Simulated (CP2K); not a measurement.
**C4H4O2 (diketene), step by step**

Aim: a single-point energy (MP2/ccGRB-D), then the energy (MP2/ccGRB-D), then a single-point energy (MP2/ccGRB-D), then the energy (MP2/ccGRB-D) of C4H4O2 (diketene). The setting varied is the cutoff. 

Program for the calculation: CP2K 2026.2.

4 further runs of the same task are left out: 4 set aside as unsound or not needed.

## Step 1: The system as given

C4H4O2 has 10 atoms, charge 0, and is taken as a singlet. As SMILES, `C=C1CC(=O)O1`. The coordinates come from a GFN2-xTB relaxation.

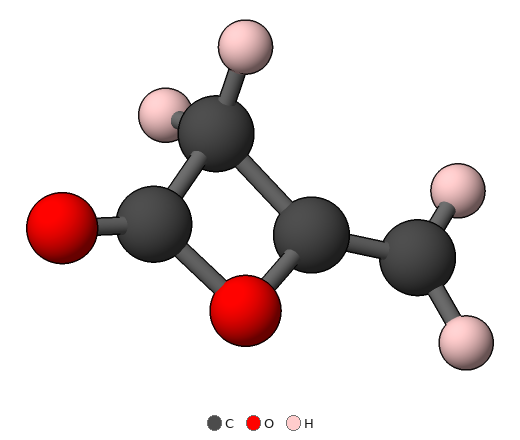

The structure, seen from a chosen angle (carbon dark grey, oxygen red, hydrogen pink).

## Step 2: A single-point energy at MP2/ccGRB-D (core potential) (run 5)

Contents of run.inp:

```
&GLOBAL
   PROJECT_NAME run
   RUN_TYPE ENERGY
   PRINT_LEVEL MEDIUM
&END GLOBAL
&FORCE_EVAL
   METHOD Quickstep
   &DFT
      BASIS_SET_FILE_NAME BASIS_ccGRB_UZH
      POTENTIAL_FILE_NAME POTENTIAL_UZH
      CHARGE 0
      MULTIPLICITY 1
      &QS
         METHOD GPW
         EPS_DEFAULT 1.0E-10
      &END QS
      &MGRID
         CUTOFF 350
         REL_CUTOFF 50
         NGRIDS 4
      &END MGRID
      &POISSON
         PERIODIC NONE
         POISSON_SOLVER MULTIPOLE
      &END POISSON
      &SCF
         SCF_GUESS ATOMIC
         EPS_SCF 1.0E-06
         MAX_SCF 80
         ADDED_MOS 3
         &DIAGONALIZATION
            ALGORITHM STANDARD
         &END DIAGONALIZATION
         &MIXING
            METHOD DIRECT_P_MIXING
            ALPHA 0.4
         &END MIXING
      &END SCF
      &XC
         &XC_FUNCTIONAL NONE
         &END XC_FUNCTIONAL
         &HF
            FRACTION 1
            &SCREENING
               EPS_SCHWARZ 1.0E-09
               SCREEN_ON_INITIAL_P F
            &END SCREENING
            &INTERACTION_POTENTIAL
               POTENTIAL_TYPE COULOMB
            &END INTERACTION_POTENTIAL
            &MEMORY
               MAX_MEMORY 1750
            &END MEMORY
         &END HF
         &WF_CORRELATION
            &MP2
               METHOD DIRECT_CANONICAL
            &END MP2
            MEMORY 1500
         &END WF_CORRELATION
      &END XC
      &PRINT
         &MOMENTS
            PERIODIC F
            REFERENCE COM
            MAX_MOMENT 1
         &END MOMENTS
         &MO ON
            ENERGIES T
            OCCUPATION_NUMBERS T
            NDIGITS 6
            &EACH
               QS_SCF 0
            &END EACH
            ADD_LAST NUMERIC
         &END MO
         &HIRSHFELD OFF
         &END HIRSHFELD
      &END PRINT
   &END DFT
   &SUBSYS
      &CELL
         ABC [angstrom] 10 11.9 8.9
         PERIODIC NONE
      &END CELL
      &COORD
         C     -0.418860    -1.696080     0.332120
         C     -0.266290    -0.427330     0.031400
         C      0.804810     0.630190     0.083790
         C     -0.306970     1.484820    -0.504910
         O     -0.449020     2.607050    -0.856780
         O     -1.211320     0.455000    -0.513740
         H      0.396380    -2.258450     0.747430
         H     -1.354400    -2.199160     0.172010
         H      1.141800     0.926410     1.074700
         H      1.663870     0.477560    -0.566010
      &END COORD
      &TOPOLOGY
         &CENTER_COORDINATES
         &END CENTER_COORDINATES
      &END TOPOLOGY
      &KIND C
         BASIS_SET ccGRB-D-q4
         POTENTIAL GTH-PBE0-q4
      &END KIND
      &KIND O
         BASIS_SET ccGRB-D-q6
         POTENTIAL GTH-PBE0-q6
      &END KIND
      &KIND H
         BASIS_SET ccGRB-D-q1
         POTENTIAL GTH-PBE0-q1
      &END KIND
   &END SUBSYS
&END FORCE_EVAL
```

Run with:

```
$ OMP_NUM_THREADS=2 cp2k.psmp run.inp > run.out
```

Output:

```text
CP2K| version string:                                       CP2K version 2026.2
[...]
 GLOBAL| Method name                                                        CP2K
[...]
 GLOBAL| Run type                                                         ENERGY
[...]
 DFT| Spin restricted Kohn-Sham (RKS) calculation                            RKS
 DFT| Multiplicity                                                             1
[...]
 DFT| Charge                                                                   0
[...]
 QS| Method:                                                                 GPW
[...]
 QS| Density cutoff [a.u.]:                                                175.0
[...]
 QS| Relative density cutoff [a.u.]:                                        25.0
[...]
                             - Atoms:                                         10
[...]
                             - Spherical basis functions:                     98
[...]
 Number of electrons:                                                         32
[...]
     1 P_Mix/Diag. 0.40E+00    1.2     0.94859567       -56.7046516375 -5.67E+01
[...]
    20 DIIS/Diag.  0.64E-06    0.2     0.00000064       -55.7704590554 -1.81E-12
  *** SCF run converged in    20 steps ***
[...]
  Overlap energy of the core charge distribution:               0.00000455382218
  Self energy of the core charge distribution:               -141.03105538021279
  Core Hamiltonian energy:                                     41.77615963782561
  Hartree energy:                                              57.61027748360256
  Exchange-correlation energy:                                  0.00000000000000
  Hartree-Fock Exchange energy:                               -14.12584535045241
  Total energy:                                               -55.77045905541485
[...]
  Dipole moment [Debye]
    X=  0.2469324E+01 Y= -0.2784799E+01 Z=  0.1553642E+01  Total=      4.0331708
[...]
 ENERGY| Total FORCE_EVAL ( QS ) energy [hartree]            -56.617780160062523
[...]
```

It took 11 s on 2 threads of AMD EPYC 9R45 (Zen 5), shared host; peak memory 0.9 GiB.

## Step 3: A single-point energy at MP2/ccGRB-D (core potential) (run 6)

Contents of run.inp:

```
&global
  project_name run
  run_type ENERGY
  print_level MEDIUM
&end global

&force_eval
  method Quickstep
  &dft
    basis_set_file_name BASIS_ccGRB_UZH
    potential_file_name POTENTIAL_UZH
    &qs
      method GPW
      eps_default 1.0E-10
    &end qs
    &mgrid
      cutoff 450
      rel_cutoff 50
      ngrids 4
    &end mgrid
    &poisson
      periodic NONE
      poisson_solver MULTIPOLE
    &end poisson
    &scf
      scf_guess ATOMIC
      eps_scf 1.0E-06
      max_scf 80
      added_mos 3
      &diagonalization
        algorithm STANDARD
      &end diagonalization
      &mixing
        method DIRECT_P_MIXING
        alpha 0.4
      &end mixing
    &end scf
    &xc
      &xc_functional NONE
      &end xc_functional
      &hf
        fraction 1
        &screening
          eps_schwarz 1.0E-09
        &end screening
        &memory
          max_memory 1750
        &end memory
      &end hf
      &wf_correlation
        &mp2
          method DIRECT_CANONICAL
        &end mp2
        memory 1500
      &end wf_correlation
    &end xc
    &print
      &moments
        periodic F
        reference COM
        max_moment 1
      &end moments
      &mo ON
        energies T
        occupation_numbers T
        ndigits 6
        &each
          qs_scf 0
        &end each
        add_last NUMERIC
      &end mo
      &hirshfeld OFF
      &end hirshfeld
    &end print
  &end dft
  &subsys
    &cell
      abc 10 11.9 8.9
      periodic NONE
    &end cell
    &coord
      C     -0.418860    -1.696080     0.332120
      C     -0.266290    -0.427330     0.031400
      C      0.804810     0.630190     0.083790
      C     -0.306970     1.484820    -0.504910
      O     -0.449020     2.607050    -0.856780
      O     -1.211320     0.455000    -0.513740
      H      0.396380    -2.258450     0.747430
      H     -1.354400    -2.199160     0.172010
      H      1.141800     0.926410     1.074700
      H      1.663870     0.477560    -0.566010
    &end coord
    &topology
      &center_coordinates
      &end center_coordinates
    &end topology
    &kind C
      basis_set ccGRB-D-q4
      potential GTH-PBE0-q4
    &end kind
    &kind O
      basis_set ccGRB-D-q6
      potential GTH-PBE0-q6
    &end kind
    &kind H
      basis_set ccGRB-D-q1
      potential GTH-PBE0-q1
    &end kind
  &end subsys
&end force_eval
```

Run with:

```
$ OMP_NUM_THREADS=2 cp2k.psmp -i run.inp > run.out 2>&1
```

Output:

```text
CP2K| version string:                                       CP2K version 2026.2
[...]
 GLOBAL| Method name                                                        CP2K
[...]
 GLOBAL| Run type                                                         ENERGY
[...]
 DFT| Spin restricted Kohn-Sham (RKS) calculation                            RKS
 DFT| Multiplicity                                                             1
[...]
 DFT| Charge                                                                   0
[...]
 QS| Method:                                                                 GPW
[...]
 QS| Density cutoff [a.u.]:                                                225.0
[...]
 QS| Relative density cutoff [a.u.]:                                        25.0
[...]
                             - Atoms:                                         10
[...]
                             - Spherical basis functions:                     98
[...]
 Number of electrons:                                                         32
[...]
     1 P_Mix/Diag. 0.40E+00    1.3     0.94861506       -56.7046513914 -5.67E+01
[...]
    20 DIIS/Diag.  0.64E-06    0.3     0.00000064       -55.7704584913 -1.02E-12
  *** SCF run converged in    20 steps ***
[...]
  Overlap energy of the core charge distribution:               0.00000455382218
  Self energy of the core charge distribution:               -141.03105538021279
  Core Hamiltonian energy:                                     41.77616372445276
  Hartree energy:                                              57.61027440327891
  Exchange-correlation energy:                                  0.00000000000000
  Hartree-Fock Exchange energy:                               -14.12584579259370
  Total energy:                                               -55.77045849125265
[...]
  Dipole moment [Debye]
    X=  0.2469329E+01 Y= -0.2784798E+01 Z=  0.1553643E+01  Total=      4.0331739
[...]
 ENERGY| Total FORCE_EVAL ( QS ) energy [hartree]            -56.617779434202305
[...]
```

Run time: 13 s. Hardware: 2 threads of AMD EPYC 9R45 (Zen 5), shared host; peak memory 1.1 GiB.

Run 7 isn't shown in full; the table further down has it.

## Step 4: The energy at MP2/ccGRB-D (core potential) (run 8)

Contents of qs.inp:

```
&GLOBAL
    PROJECT qs
    RUN_TYPE ENERGY
    PRINT_LEVEL MEDIUM
&END GLOBAL
&FORCE_EVAL
    METHOD QUICKSTEP
    &DFT
        BASIS_SET_FILE_NAME BASIS_ccGRB_UZH
        POTENTIAL_FILE_NAME POTENTIAL_UZH
        &QS
            METHOD GPW
            EPS_DEFAULT 1.0E-10
        &END QS
        &MGRID
            CUTOFF 800
            REL_CUTOFF 50
            NGRIDS 4
        &END MGRID
        # no periodic images
        &POISSON
            PERIODIC NONE
            POISSON_SOLVER MULTIPOLE
        &END POISSON
        &SCF
            SCF_GUESS ATOMIC
            EPS_SCF 1.0E-06
            MAX_SCF 80
            ADDED_MOS 3
            &DIAGONALIZATION
                ALGORITHM STANDARD
            &END DIAGONALIZATION
            &MIXING
                METHOD DIRECT_P_MIXING
                ALPHA 0.4
            &END MIXING
        &END SCF
        # exchange and correlation
        &XC
            &XC_FUNCTIONAL NONE
            &END XC_FUNCTIONAL
            &HF
                FRACTION 1
                &SCREENING
                    EPS_SCHWARZ 1.0E-09
                &END SCREENING
                &MEMORY
                    MAX_MEMORY 1750
                &END MEMORY
            &END HF
            &WF_CORRELATION
                &MP2
                    METHOD DIRECT_CANONICAL
                &END MP2
                MEMORY 1500
            &END WF_CORRELATION
        &END XC
        # extra output
        &PRINT
            &MOMENTS
                PERIODIC F
                REFERENCE COM
                MAX_MOMENT 1
            &END MOMENTS
            &MO ON
                ENERGIES T
                OCCUPATION_NUMBERS T
                NDIGITS 6
                &EACH
                    QS_SCF 0
                &END EACH
                ADD_LAST NUMERIC
            &END MO
            &HIRSHFELD OFF
            &END HIRSHFELD
        &END PRINT
    &END DFT
    &SUBSYS
        # vacuum box
        &CELL
            ABC 10 11.9 8.9
            PERIODIC NONE
        &END CELL
        &COORD
            C     -0.418860    -1.696080     0.332120
            C     -0.266290    -0.427330     0.031400
            C      0.804810     0.630190     0.083790
            C     -0.306970     1.484820    -0.504910
            O     -0.449020     2.607050    -0.856780
            O     -1.211320     0.455000    -0.513740
            H      0.396380    -2.258450     0.747430
            H     -1.354400    -2.199160     0.172010
            H      1.141800     0.926410     1.074700
            H      1.663870     0.477560    -0.566010
        &END COORD
        &TOPOLOGY
            &CENTER_COORDINATES
            &END CENTER_COORDINATES
        &END TOPOLOGY
        &KIND C
            BASIS_SET ccGRB-D-q4
            POTENTIAL GTH-PBE0-q4
        &END KIND
        &KIND O
            BASIS_SET ccGRB-D-q6
            POTENTIAL GTH-PBE0-q6
        &END KIND
        &KIND H
            BASIS_SET ccGRB-D-q1
            POTENTIAL GTH-PBE0-q1
        &END KIND
    &END SUBSYS
&END FORCE_EVAL
```

Run with:

```
$ OMP_NUM_THREADS=2 cp2k.psmp -i qs.inp > qs.out 2>&1
```

Output:

```text
CP2K| version string:                                       CP2K version 2026.2
[...]
 GLOBAL| Method name                                                        CP2K
[...]
 GLOBAL| Run type                                                         ENERGY
[...]
 DFT| Spin restricted Kohn-Sham (RKS) calculation                            RKS
 DFT| Multiplicity                                                             1
[...]
 DFT| Charge                                                                   0
[...]
 QS| Method:                                                                 GPW
[...]
 QS| Density cutoff [a.u.]:                                                400.0
[...]
 QS| Relative density cutoff [a.u.]:                                        25.0
[...]
                             - Atoms:                                         10
[...]
                             - Spherical basis functions:                     98
[...]
 Number of electrons:                                                         32
[...]
     1 P_Mix/Diag. 0.40E+00    1.7     0.94861506       -56.7046513737 -5.67E+01
[...]
    20 DIIS/Diag.  0.64E-06    0.8     0.00000064       -55.7704584530 -1.78E-12
  *** SCF run converged in    20 steps ***
[...]
  Overlap energy of the core charge distribution:               0.00000455382218
  Self energy of the core charge distribution:               -141.03105538021279
  Core Hamiltonian energy:                                     41.77616385134468
  Hartree energy:                                              57.61027430361845
  Exchange-correlation energy:                                  0.00000000000000
  Hartree-Fock Exchange energy:                               -14.12584578162189
  Total energy:                                               -55.77045845304937
[...]
  Dipole moment [Debye]
    X=  0.2469329E+01 Y= -0.2784797E+01 Z=  0.1553642E+01  Total=      4.0331729
[...]
 ENERGY| Total FORCE_EVAL ( QS ) energy [hartree]            -56.617779404551122
[...]
```

Run time: 23 s. Hardware: 2 threads of AMD EPYC 9R45 (Zen 5), shared host; peak memory 2.3 GiB.

## Step 5: The series

```tsv
run	cutoff	energy (Eh)	dipole moment (D)	HOMO energy (eV)	LUMO energy (eV)	wall time
5	350	-56.617780	4.03	-10.34	3.94	11 s
6	450	-56.617779	4.03	-10.34	3.94	13 s
7	600	-56.617780	4.03	-10.34	3.94	15 s
8	800	-56.617779	4.03	-10.34	3.94	23 s
```

Convergence of the total energy of singlet C4H4O2 with the cutoff, against the last point:

```tsv
cutoff	from the last (mEh)	wall time
350 Ry	-0.001	11 s
450 Ry	-0.000	13 s
600 Ry	-0.000	15 s
800 Ry	+0.000	23 s
```

Convergence of the dipole moment (of the density that the program reports) of singlet C4H4O2 with the cutoff, against the last point:

```tsv
cutoff	from the last (D)	wall time
350 Ry	-0.0000	11 s
450 Ry	+0.0000	13 s
600 Ry	+0.0000	15 s
800 Ry	+0.0000	23 s
```

## Step 6: What came out

| quantity | value |
| --- | --- |
| run 8, MP2/ccGRB-D: total energy | -56.61778 Eh |
| run 8, MP2/ccGRB-D: dipole moment (of the density that the program reports) | 4.03 D |
| run 8, MP2/ccGRB-D: HOMO energy (Hartree–Fock orbitals) | -10.34 eV |
| run 8, MP2/ccGRB-D: LUMO energy (Hartree–Fock orbitals) | 3.94 eV |
| run 8, MP2/ccGRB-D: HOMO–LUMO gap (Hartree–Fock orbitals) | 14.29 eV |
| run 8, MP2/ccGRB-D: correlation energy | -847.3 mEh |

What this shows: The total energy agrees within 0.001 eV over the runs. All runs together took 62 s, the longest 23 s.
